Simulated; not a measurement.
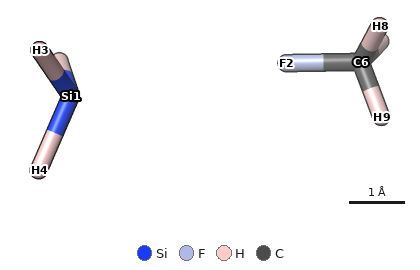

**Figure 1.** The input geometry (stick view, seen at a tilt; atoms are numbered from 1 in the order of the input). Bond lengths as drawn: C–F 1.36 Å, C–H 1.09 Å and H–Si 1.48 Å.

## Molecular dynamics of CH6FSi (part 1 of 4)

The run: molecular dynamics of CH6FSi, multiplicity 2. Method and program: UHF/def2-SVP.

It belongs to a series of runs on one base structure; here: dynamics from the highest image of the converged band. Figures and captions count atoms from 1; the log counts them from 0 in places.

## Input file
```yaml
crystal:
  periodic: [false, false, false]
  atoms:
    - { symbol: Si, position_ang: [0.106387, 0.184553, -1.147737] }
    - { symbol: F, position_ang: [-0.164494, -0.2703, 2.97459] }
    - { symbol: H, position_ang: [1.422713, 0.024416, -1.810681] }
    - { symbol: H, position_ang: [-0.714927, 1.192311, -1.860309] }
    - { symbol: H, position_ang: [-0.604016, -1.112689, -1.072166] }
    - { symbol: C, position_ang: [-0.036696, -0.048909, 4.305769] }
    - { symbol: H, position_ang: [-0.5601, -0.83098, 4.854232] }
    - { symbol: H, position_ang: [1.018797, -0.059226, 4.574786] }
    - { symbol: H, position_ang: [-0.466164, 0.920726, 4.554418] }
magnetization:
  spin_polarized: true
  initial_magnetization: 1
basis:
  gaussian: { orbitals: def2-SVP }
hamiltonian:
  xc: hf
md:
  timestep: 0.5
  n_steps: 200
  ensemble: nve
  temperature: 100.0
  initial_velocities: maxwell_boltzmann
  seed: 3815
```

Machine: 2 threads of AMD EPYC (Zen 3), 64 GiB of memory available, shared host.

Launched with:
```bash
dft run input.yaml --threads 2 --pin off --max-ram 3072MiB --backend cpu --events-out ev --progress --plain --runs-dir out
```

## The program's output
```
Engine: dft, x86_64-unknown-linux-gnu
Functional definition: HF
  exchange = exact_x
  correlation = 0
807 factors; integrals over basis functions are off by at most 3.1e-4 eV
mean field evaluation 1: about -11684.8587 eV, gradient 1.5e1 eV
mean field evaluation 2: about -11684.9197 eV, gradient 1.5e1 eV
mean field evaluation 4: about -11686.2771 eV, gradient 2.2e0 eV
mean field evaluation 8: about -11686.3151 eV, gradient 1.8e-1 eV
mean field -11686.31589499 eV, -429.4641878713 hartree, gradient 1.8e-5 eV, S^2 0.754037; 0 other end points of the search recorded, 0 dependent functions left out
the calculation of the forces begins
reference -11686.31589499 eV, -429.4641878713 hartree; 18, 17 occupied and 58, 59 virtual orbitals, 807 factors
md step     0: t =     0.00 fs  T =   100.0 K  F+E_penalty+E_count = -11686.31589499 eV  E_kin = 0.090482 eV  conserved = -11686.22541299 eV  (42 SCF iters)
these checks for a lower state are left out or cut short: starts, cluster_reference, orbital_swaps, neighbouring_geometries, increment
807 factors; integrals over basis functions are off by at most 3.1e-4 eV
mean field evaluation 16: about -11686.3139 eV, gradient 3.1e-1 eV
mean field -11686.31447453 eV, -429.4641356707 hartree, gradient 2.0e-5 eV, S^2 0.754077; 0 other end points of the search recorded, 0 dependent functions left out
the calculation of the forces begins
reference -11686.31447453 eV, -429.4641356707 hartree; 18, 17 occupied and 58, 59 virtual orbitals, 807 factors
md step     1: t =     0.50 fs  T =    98.5 K  F+E_penalty+E_count = -11686.31447453 eV  E_kin = 0.089081 eV  conserved = -11686.22539362 eV  (30 SCF iters)
[... from here on the SCF iterations and repeated set-up lines of each step are left out, up to the last step ...]
md step     2: t =     1.00 fs  T =    94.1 K  F+E_penalty+E_count = -11686.31044552 eV  E_kin = 0.085103 eV  conserved = -11686.22534263 eV  (30 SCF iters)
md step     3: t =     1.50 fs  T =    87.7 K  F+E_penalty+E_count = -11686.30460840 eV  E_kin = 0.079333 eV  conserved = -11686.22527536 eV  (30 SCF iters)
md step     4: t =     2.00 fs  T =    80.5 K  F+E_penalty+E_count = -11686.29802348 eV  E_kin = 0.072814 eV  conserved = -11686.22520977 eV  (29 SCF iters)
md step     5: t =     2.50 fs  T =    73.6 K  F+E_penalty+E_count = -11686.29172792 eV  E_kin = 0.066567 eV  conserved = -11686.22516122 eV  (30 SCF iters)
md step     6: t =     3.00 fs  T =    67.8 K  F+E_penalty+E_count = -11686.28649217 eV  E_kin = 0.061353 eV  conserved = -11686.22513927 eV  (31 SCF iters)
md step     7: t =     3.50 fs  T =    63.6 K  F+E_penalty+E_count = -11686.28267372 eV  E_kin = 0.057530 eV  conserved = -11686.22514406 eV  (32 SCF iters)
md step     8: t =     4.00 fs  T =    60.8 K  F+E_penalty+E_count = -11686.28020425 eV  E_kin = 0.055035 eV  conserved = -11686.22516905 eV  (31 SCF iters)
md step     9: t =     4.50 fs  T =    59.1 K  F+E_penalty+E_count = -11686.27869751 eV  E_kin = 0.053496 eV  conserved = -11686.22520176 eV  (31 SCF iters)
md step    10: t =     5.00 fs  T =    57.9 K  F+E_penalty+E_count = -11686.27764670 eV  E_kin = 0.052419 eV  conserved = -11686.22522763 eV  (31 SCF iters)
md step    11: t =     5.50 fs  T =    56.8 K  F+E_penalty+E_count = -11686.27664817 eV  E_kin = 0.051412 eV  conserved = -11686.22523648 eV  (30 SCF iters)
md step    12: t =     6.00 fs  T =    55.6 K  F+E_penalty+E_count = -11686.27556852 eV  E_kin = 0.050344 eV  conserved = -11686.22522465 eV  (31 SCF iters)
md step    13: t =     6.50 fs  T =    54.6 K  F+E_penalty+E_count = -11686.27459415 eV  E_kin = 0.049396 eV  conserved = -11686.22519858 eV  (30 SCF iters)
md step    14: t =     7.00 fs  T =    54.1 K  F+E_penalty+E_count = -11686.27412869 eV  E_kin = 0.048956 eV  conserved = -11686.22517226 eV  (30 SCF iters)
md step    15: t =     7.50 fs  T =    54.6 K  F+E_penalty+E_count = -11686.27457639 eV  E_kin = 0.049416 eV  conserved = -11686.22516088 eV  (30 SCF iters)
md step    16: t =     8.00 fs  T =    56.3 K  F+E_penalty+E_count = -11686.27610896 eV  E_kin = 0.050936 eV  conserved = -11686.22517307 eV  (31 SCF iters)
md step    17: t =     8.50 fs  T =    58.9 K  F+E_penalty+E_count = -11686.27853406 eV  E_kin = 0.053328 eV  conserved = -11686.22520604 eV  (29 SCF iters)
md step    18: t =     9.00 fs  T =    62.0 K  F+E_penalty+E_count = -11686.28133847 eV  E_kin = 0.056092 eV  conserved = -11686.22524665 eV  (30 SCF iters)
md step    19: t =     9.50 fs  T =    64.8 K  F+E_penalty+E_count = -11686.28388914 eV  E_kin = 0.058611 eV  conserved = -11686.22527814 eV  (29 SCF iters)
md step    20: t =    10.00 fs  T =    66.8 K  F+E_penalty+E_count = -11686.28569270 eV  E_kin = 0.060405 eV  conserved = -11686.22528792 eV  (29 SCF iters)
md step    21: t =    10.50 fs  T =    67.8 K  F+E_penalty+E_count = -11686.28659075 eV  E_kin = 0.061318 eV  conserved = -11686.22527312 eV  (30 SCF iters)
md step    22: t =    11.00 fs  T =    68.0 K  F+E_penalty+E_count = -11686.28680770 eV  E_kin = 0.061567 eV  conserved = -11686.22524080 eV  (30 SCF iters)
md step    23: t =    11.50 fs  T =    68.1 K  F+E_penalty+E_count = -11686.28684341 eV  E_kin = 0.061639 eV  conserved = -11686.22520438 eV  (30 SCF iters)
md step    24: t =    12.00 fs  T =    68.6 K  F+E_penalty+E_count = -11686.28726640 eV  E_kin = 0.062088 eV  conserved = -11686.22517809 eV  (30 SCF iters)
md step    25: t =    12.50 fs  T =    70.0 K  F+E_penalty+E_count = -11686.28849190 eV  E_kin = 0.063320 eV  conserved = -11686.22517174 eV  (31 SCF iters)
md step    26: t =    13.00 fs  T =    72.3 K  F+E_penalty+E_count = -11686.29062252 eV  E_kin = 0.065434 eV  conserved = -11686.22518859 eV  (30 SCF iters)
md step    27: t =    13.50 fs  T =    75.3 K  F+E_penalty+E_count = -11686.29339546 eV  E_kin = 0.068171 eV  conserved = -11686.22522450 eV  (43 SCF iters)
md step    28: t =    14.00 fs  T =    78.4 K  F+E_penalty+E_count = -11686.29624687 eV  E_kin = 0.070978 eV  conserved = -11686.22526924 eV  (32 SCF iters)
md step    29: t =    14.50 fs  T =    80.9 K  F+E_penalty+E_count = -11686.29847322 eV  E_kin = 0.073164 eV  conserved = -11686.22530932 eV  (31 SCF iters)
md step    30: t =    15.00 fs  T =    81.9 K  F+E_penalty+E_count = -11686.29944618 eV  E_kin = 0.074115 eV  conserved = -11686.22533134 eV  (32 SCF iters)
md step    31: t =    15.50 fs  T =    81.2 K  F+E_penalty+E_count = -11686.29882528 eV  E_kin = 0.073499 eV  conserved = -11686.22532600 eV  (31 SCF iters)
md step    32: t =    16.00 fs  T =    78.9 K  F+E_penalty+E_count = -11686.29670384 eV  E_kin = 0.071412 eV  conserved = -11686.22529161 eV  (31 SCF iters)
md step    33: t =    16.50 fs  T =    75.6 K  F+E_penalty+E_count = -11686.29363117 eV  E_kin = 0.068395 eV  conserved = -11686.22523629 eV  (31 SCF iters)
md step    34: t =    17.00 fs  T =    72.2 K  F+E_penalty+E_count = -11686.29048086 eV  E_kin = 0.065304 eV  conserved = -11686.22517686 eV  (30 SCF iters)
md step    35: t =    17.50 fs  T =    69.7 K  F+E_penalty+E_count = -11686.28818637 eV  E_kin = 0.063053 eV  conserved = -11686.22513344 eV  (29 SCF iters)
md step    36: t =    18.00 fs  T =    68.9 K  F+E_penalty+E_count = -11686.28742816 eV  E_kin = 0.062306 eV  conserved = -11686.22512205 eV  (30 SCF iters)
md step    37: t =    18.50 fs  T =    69.9 K  F+E_penalty+E_count = -11686.28839025 eV  E_kin = 0.063244 eV  conserved = -11686.22514626 eV  (30 SCF iters)
md step    38: t =    19.00 fs  T =    72.4 K  F+E_penalty+E_count = -11686.29069555 eV  E_kin = 0.065499 eV  conserved = -11686.22519702 eV  (30 SCF iters)
md step    39: t =    19.50 fs  T =    75.5 K  F+E_penalty+E_count = -11686.29354573 eV  E_kin = 0.068289 eV  conserved = -11686.22525668 eV  (30 SCF iters)
md step    40: t =    20.00 fs  T =    78.1 K  F+E_penalty+E_count = -11686.29600404 eV  E_kin = 0.070699 eV  conserved = -11686.22530501 eV  (30 SCF iters)
md step    41: t =    20.50 fs  T =    79.5 K  F+E_penalty+E_count = -11686.29730624 eV  E_kin = 0.071978 eV  conserved = -11686.22532829 eV  (31 SCF iters)
md step    42: t =    21.00 fs  T =    79.3 K  F+E_penalty+E_count = -11686.29707754 eV  E_kin = 0.071755 eV  conserved = -11686.22532273 eV  (31 SCF iters)
md step    43: t =    21.50 fs  T =    77.5 K  F+E_penalty+E_count = -11686.29539615 eV  E_kin = 0.070102 eV  conserved = -11686.22529395 eV  (30 SCF iters)
md step    44: t =    22.00 fs  T =    74.6 K  F+E_penalty+E_count = -11686.29270924 eV  E_kin = 0.067456 eV  conserved = -11686.22525327 eV  (30 SCF iters)
md step    45: t =    22.50 fs  T =    71.2 K  F+E_penalty+E_count = -11686.28965665 eV  E_kin = 0.064443 eV  conserved = -11686.22521321 eV  (30 SCF iters)
md step    46: t =    23.00 fs  T =    68.2 K  F+E_penalty+E_count = -11686.28687220 eV  E_kin = 0.061688 eV  conserved = -11686.22518392 eV  (30 SCF iters)
md step    47: t =    23.50 fs  T =    65.9 K  F+E_penalty+E_count = -11686.28482147 eV  E_kin = 0.059651 eV  conserved = -11686.22517092 eV  (30 SCF iters)
md step    48: t =    24.00 fs  T =    64.7 K  F+E_penalty+E_count = -11686.28371178 eV  E_kin = 0.058537 eV  conserved = -11686.22517470 eV  (31 SCF iters)
md step    49: t =    24.50 fs  T =    64.4 K  F+E_penalty+E_count = -11686.28348601 eV  E_kin = 0.058295 eV  conserved = -11686.22519076 eV  (31 SCF iters)
md step    50: t =    25.00 fs  T =    64.9 K  F+E_penalty+E_count = -11686.28389463 eV  E_kin = 0.058683 eV  conserved = -11686.22521116 eV  (29 SCF iters)
md step    51: t =    25.50 fs  T =    65.6 K  F+E_penalty+E_count = -11686.28462237 eV  E_kin = 0.059395 eV  conserved = -11686.22522688 eV  (29 SCF iters)
md step    52: t =    26.00 fs  T =    66.5 K  F+E_penalty+E_count = -11686.28543000 eV  E_kin = 0.060199 eV  conserved = -11686.22523108 eV  (29 SCF iters)
md step    53: t =    26.50 fs  T =    67.5 K  F+E_penalty+E_count = -11686.28625881 eV  E_kin = 0.061036 eV  conserved = -11686.22522244 eV  (29 SCF iters)
md step    54: t =    27.00 fs  T =    68.6 K  F+E_penalty+E_count = -11686.28724716 eV  E_kin = 0.062040 eV  conserved = -11686.22520682 eV  (29 SCF iters)
md step    55: t =    27.50 fs  T =    70.1 K  F+E_penalty+E_count = -11686.28863665 eV  E_kin = 0.063441 eV  conserved = -11686.22519549 eV  (30 SCF iters)
md step    56: t =    28.00 fs  T =    72.3 K  F+E_penalty+E_count = -11686.29059739 eV  E_kin = 0.065398 eV  conserved = -11686.22519968 eV  (42 SCF iters)
md step    57: t =    28.50 fs  T =    75.0 K  F+E_penalty+E_count = -11686.29305561 eV  E_kin = 0.067831 eV  conserved = -11686.22522438 eV  (30 SCF iters)
md step    58: t =    29.00 fs  T =    77.8 K  F+E_penalty+E_count = -11686.29562036 eV  E_kin = 0.070356 eV  conserved = -11686.22526432 eV  (30 SCF iters)
md step    59: t =    29.50 fs  T =    80.0 K  F+E_penalty+E_count = -11686.29766668 eV  E_kin = 0.072361 eV  conserved = -11686.22530551 eV  (29 SCF iters)
md step    60: t =    30.00 fs  T =    80.9 K  F+E_penalty+E_count = -11686.29855116 eV  E_kin = 0.073219 eV  conserved = -11686.22533177 eV  (29 SCF iters)
md step    61: t =    30.50 fs  T =    80.2 K  F+E_penalty+E_count = -11686.29786377 eV  E_kin = 0.072532 eV  conserved = -11686.22533175 eV  (29 SCF iters)
md step    62: t =    31.00 fs  T =    77.7 K  F+E_penalty+E_count = -11686.29560404 eV  E_kin = 0.070300 eV  conserved = -11686.22530381 eV  (29 SCF iters)
md step    63: t =    31.50 fs  T =    74.0 K  F+E_penalty+E_count = -11686.29220850 eV  E_kin = 0.066952 eV  conserved = -11686.22525637 eV  (29 SCF iters)
md step    64: t =    32.00 fs  T =    69.9 K  F+E_penalty+E_count = -11686.28842524 eV  E_kin = 0.063222 eV  conserved = -11686.22520289 eV  (28 SCF iters)
md step    65: t =    32.50 fs  T =    66.2 K  F+E_penalty+E_count = -11686.28509606 eV  E_kin = 0.059937 eV  conserved = -11686.22515857 eV  (30 SCF iters)
md step    66: t =    33.00 fs  T =    63.9 K  F+E_penalty+E_count = -11686.28292041 eV  E_kin = 0.057786 eV  conserved = -11686.22513456 eV  (30 SCF iters)
md step    67: t =    33.50 fs  T =    63.2 K  F+E_penalty+E_count = -11686.28227717 eV  E_kin = 0.057141 eV  conserved = -11686.22513594 eV  (31 SCF iters)
md step    68: t =    34.00 fs  T =    64.1 K  F+E_penalty+E_count = -11686.28314424 eV  E_kin = 0.057984 eV  conserved = -11686.22516070 eV  (30 SCF iters)
md step    69: t =    34.50 fs  T =    66.2 K  F+E_penalty+E_count = -11686.28512855 eV  E_kin = 0.059928 eV  conserved = -11686.22520049 eV  (29 SCF iters)
md step    70: t =    35.00 fs  T =    68.9 K  F+E_penalty+E_count = -11686.28759505 eV  E_kin = 0.062351 eV  conserved = -11686.22524402 eV  (30 SCF iters)
md step    71: t =    35.50 fs  T =    71.4 K  F+E_penalty+E_count = -11686.28985684 eV  E_kin = 0.064579 eV  conserved = -11686.22527761 eV  (30 SCF iters)
md step    72: t =    36.00 fs  T =    73.0 K  F+E_penalty+E_count = -11686.29138658 eV  E_kin = 0.066096 eV  conserved = -11686.22529051 eV  (31 SCF iters)
md step    73: t =    36.50 fs  T =    73.7 K  F+E_penalty+E_count = -11686.29198349 eV  E_kin = 0.066705 eV  conserved = -11686.22527833 eV  (31 SCF iters)
md step    74: t =    37.00 fs  T =    73.6 K  F+E_penalty+E_count = -11686.29183901 eV  E_kin = 0.066594 eV  conserved = -11686.22524548 eV  (30 SCF iters)
md step    75: t =    37.50 fs  T =    73.2 K  F+E_penalty+E_count = -11686.29146400 eV  E_kin = 0.066259 eV  conserved = -11686.22520467 eV  (32 SCF iters)
md step    76: t =    38.00 fs  T =    73.3 K  F+E_penalty+E_count = -11686.29148973 eV  E_kin = 0.066317 eV  conserved = -11686.22517230 eV  (31 SCF iters)
md step    77: t =    38.50 fs  T =    74.3 K  F+E_penalty+E_count = -11686.29241305 eV  E_kin = 0.067251 eV  conserved = -11686.22516186 eV  (30 SCF iters)
md step    78: t =    39.00 fs  T =    76.5 K  F+E_penalty+E_count = -11686.29439053 eV  E_kin = 0.069213 eV  conserved = -11686.22517772 eV  (30 SCF iters)
md step    79: t =    39.50 fs  T =    79.5 K  F+E_penalty+E_count = -11686.29717196 eV  E_kin = 0.071958 eV  conserved = -11686.22521355 eV  (30 SCF iters)
md step    80: t =    40.00 fs  T =    82.8 K  F+E_penalty+E_count = -11686.30019746 eV  E_kin = 0.074942 eV  conserved = -11686.22525571 eV  (30 SCF iters)
md step    81: t =    40.50 fs  T =    85.7 K  F+E_penalty+E_count = -11686.30280538 eV  E_kin = 0.077515 eV  conserved = -11686.22529020 eV  (31 SCF iters)
md step    82: t =    41.00 fs  T =    87.5 K  F+E_penalty+E_count = -11686.30445114 eV  E_kin = 0.079143 eV  conserved = -11686.22530798 eV  (30 SCF iters)
md step    83: t =    41.50 fs  T =    87.9 K  F+E_penalty+E_count = -11686.30485012 eV  E_kin = 0.079543 eV  conserved = -11686.22530743 eV  (29 SCF iters)
md step    84: t =    42.00 fs  T =    87.0 K  F+E_penalty+E_count = -11686.30400632 eV  E_kin = 0.078713 eV  conserved = -11686.22529306 eV  (29 SCF iters)
md step    85: t =    42.50 fs  T =    85.0 K  F+E_penalty+E_count = -11686.30214438 eV  E_kin = 0.076872 eV  conserved = -11686.22527231 eV  (42 SCF iters)
md step    86: t =    43.00 fs  T =    82.2 K  F+E_penalty+E_count = -11686.29959393 eV  E_kin = 0.074342 eV  conserved = -11686.22525214 eV  (29 SCF iters)
md step    87: t =    43.50 fs  T =    79.0 K  F+E_penalty+E_count = -11686.29667778 eV  E_kin = 0.071441 eV  conserved = -11686.22523726 eV  (31 SCF iters)
md step    88: t =    44.00 fs  T =    75.6 K  F+E_penalty+E_count = -11686.29363629 eV  E_kin = 0.068407 eV  conserved = -11686.22522925 eV  (30 SCF iters)
md step    89: t =    44.50 fs  T =    72.3 K  F+E_penalty+E_count = -11686.29060188 eV  E_kin = 0.065375 eV  conserved = -11686.22522668 eV  (31 SCF iters)
md step    90: t =    45.00 fs  T =    69.0 K  F+E_penalty+E_count = -11686.28762213 eV  E_kin = 0.062396 eV  conserved = -11686.22522574 eV  (30 SCF iters)
md step    91: t =    45.50 fs  T =    65.8 K  F+E_penalty+E_count = -11686.28472112 eV  E_kin = 0.059500 eV  conserved = -11686.22522137 eV  (30 SCF iters)
md step    92: t =    46.00 fs  T =    62.7 K  F+E_penalty+E_count = -11686.28197947 eV  E_kin = 0.056770 eV  conserved = -11686.22520915 eV  (30 SCF iters)
md step    93: t =    46.50 fs  T =    60.1 K  F+E_penalty+E_count = -11686.27960220 eV  E_kin = 0.054415 eV  conserved = -11686.22518767 eV  (30 SCF iters)
md step    94: t =    47.00 fs  T =    58.3 K  F+E_penalty+E_count = -11686.27793689 eV  E_kin = 0.052776 eV  conserved = -11686.22516059 eV  (30 SCF iters)
md step    95: t =    47.50 fs  T =    57.8 K  F+E_penalty+E_count = -11686.27741256 eV  E_kin = 0.052276 eV  conserved = -11686.22513678 eV  (30 SCF iters)
md step    96: t =    48.00 fs  T =    58.9 K  F+E_penalty+E_count = -11686.27839939 eV  E_kin = 0.053272 eV  conserved = -11686.22512756 eV  (30 SCF iters)
md step    97: t =    48.50 fs  T =    61.8 K  F+E_penalty+E_count = -11686.28103423 eV  E_kin = 0.055893 eV  conserved = -11686.22514153 eV  (30 SCF iters)
md step    98: t =    49.00 fs  T =    66.2 K  F+E_penalty+E_count = -11686.28509046 eV  E_kin = 0.059911 eV  conserved = -11686.22517958 eV  (30 SCF iters)
md step    99: t =    49.50 fs  T =    71.5 K  F+E_penalty+E_count = -11686.28996752 eV  E_kin = 0.064734 eV  conserved = -11686.22523307 eV  (30 SCF iters)
md step   100: t =    50.00 fs  T =    76.9 K  F+E_penalty+E_count = -11686.29482621 eV  E_kin = 0.069539 eV  conserved = -11686.22528673 eV  (30 SCF iters)
md step   101: t =    50.50 fs  T =    81.2 K  F+E_penalty+E_count = -11686.29882535 eV  E_kin = 0.073501 eV  conserved = -11686.22532484 eV  (30 SCF iters)
md step   102: t =    51.00 fs  T =    84.0 K  F+E_penalty+E_count = -11686.30136561 eV  E_kin = 0.076028 eV  conserved = -11686.22533738 eV  (29 SCF iters)
md step   103: t =    51.50 fs  T =    85.0 K  F+E_penalty+E_count = -11686.30224594 eV  E_kin = 0.076923 eV  conserved = -11686.22532327 eV  (30 SCF iters)
md step   104: t =    52.00 fs  T =    84.4 K  F+E_penalty+E_count = -11686.30168335 eV  E_kin = 0.076394 eV  conserved = -11686.22528938 eV  (30 SCF iters)
md step   105: t =    52.50 fs  T =    82.8 K  F+E_penalty+E_count = -11686.30020677 eV  E_kin = 0.074959 eV  conserved = -11686.22524734 eV  (30 SCF iters)
md step   106: t =    53.00 fs  T =    81.0 K  F+E_penalty+E_count = -11686.29847675 eV  E_kin = 0.073268 eV  conserved = -11686.22520911 eV  (30 SCF iters)
```

Timing: the run behind this (9 atoms in its input) took 90 s on 2 threads of AMD EPYC 7R43 (Zen 3). The machine was shared, and the program was a development build.
